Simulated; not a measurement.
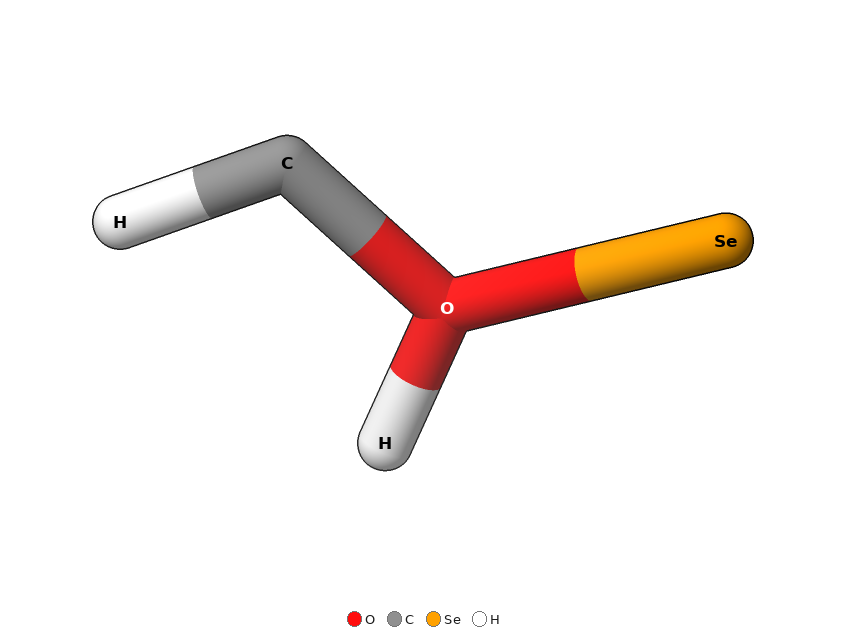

The picture shows the input geometry.

Input:

```yaml
crystal:
  periodic: [false, false, false]
  atoms:
    - {symbol: O, position_ang: [-0.589390, -0.830468, -0.044497]}
    - {symbol: C, position_ang: [0.251695, 0.188011, 0.076656]}
    - {symbol: Se, position_ang: [-0.277157, -2.299587, 1.052681]}
    - {symbol: H, position_ang: [-1.358018, -0.569630, -0.567292]}
    - {symbol: H, position_ang: [-0.069516, 1.105261, -0.421366]}
basis:
  gaussian: {orbitals: def2-SVP}
hamiltonian: {xc: pbe, dispersion: d4}
relax: {f_tol: 0.03, max_steps: 250}
```

Command:

```sh
dft run in.yaml --threads 2 --pin off --events-out ev --progress --plain --max-ram 4352MiB
```

What the program printed (its end):

```
mean field -68436.83617570 eV, -2515.0073413033 hartree, gradient 8.1e-6 eV, S^2 0.000000; 3 other end points of the search recorded, 0 dependent functions left out
the calculation of the forces begins
reference -68436.83619852 eV, -2515.0073421419 hartree; 25, 25 occupied and 45, 45 virtual orbitals, 763 factors
Total energy: -68436.91129218 eV, -2515.0101017829 hartree
Atom 0 at    -0.476647    -0.682358     0.069984 Å, force     0.008391    -0.006504     0.008857 eV/Å
Atom 1 at     0.344477     0.372708     0.120403 Å, force    -0.000269     0.002561    -0.001381 eV/Å
Atom 2 at    -0.442053    -2.487387     0.967428 Å, force     0.000733     0.002895    -0.000911 eV/Å
Atom 3 at    -1.304047    -0.711795    -0.481229 Å, force    -0.013457    -0.003923    -0.007269 eV/Å
Atom 4 at    -0.164116     1.102418    -0.580404 Å, force     0.004602     0.004970     0.000703 eV/Å
Dipole moment:    -0.562587     0.355132    -0.556396 e Å
```

Timing: the run behind this (5 atoms in its input) took 8 s of wall time on 2 threads of Arm Neoverse V2. The host was shared with other jobs. The program was a development build.
